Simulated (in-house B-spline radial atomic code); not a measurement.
The calculation used an in-house B-spline radial code at this level: non-relativistic OLYP, spin-polarised, spherical fractional occupations, point nucleus, basis-set limit. The occupation of the 5f shell is varied from Md⁴⁺ ([Rn] 5f11 (high spin)) to Md³⁺ ([Rn] 5f12 (high spin)), with spherical fractional occupations. Wanted, and plotted below: the total energy less the straight line between the end points, and the eigenvalue of 5f↓ (the dashed line is minus the energy to take the whole electron out).

The curve is convex (below the straight line), with the largest deviation among the points computed, −2.21 eV, at 0.5. The end points differ by 53.1 eV, the energy to take the electron out. The eigenvalue, which is the slope of the energy (Janak's theorem), moves from −62.0 eV at 0 to −44.3 eV at 1; for a straight line it would stay constant, and a parabola would sag by an eighth of this change, scaled to a whole electron, 2.21 eV. Convexity is the mark of the delocalisation error, which puts fractional charges too low; for p, d and f shells the spherical spreading of the fraction adds to it.

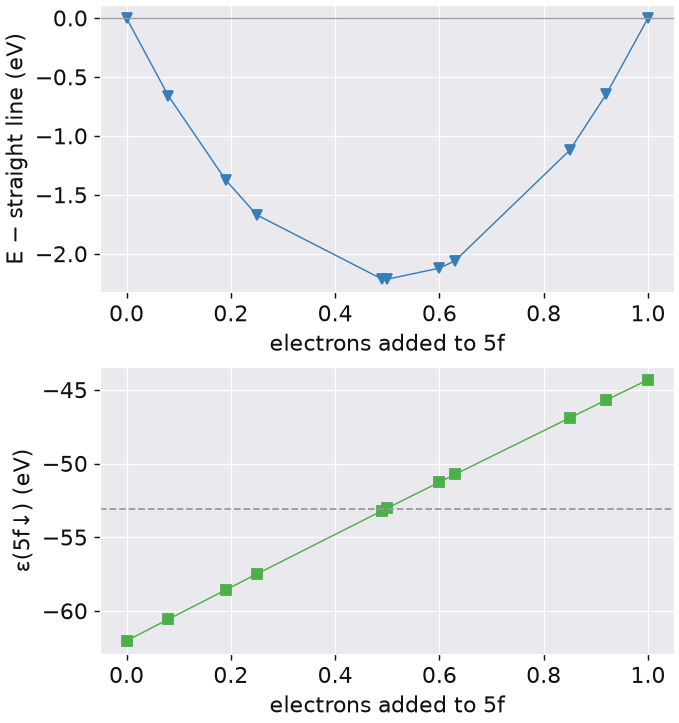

Time and hardware: 11 timed runs behind this needed 0.16 to 0.3 s of wall time each (median 0.17 s), on one thread (processor not recorded).
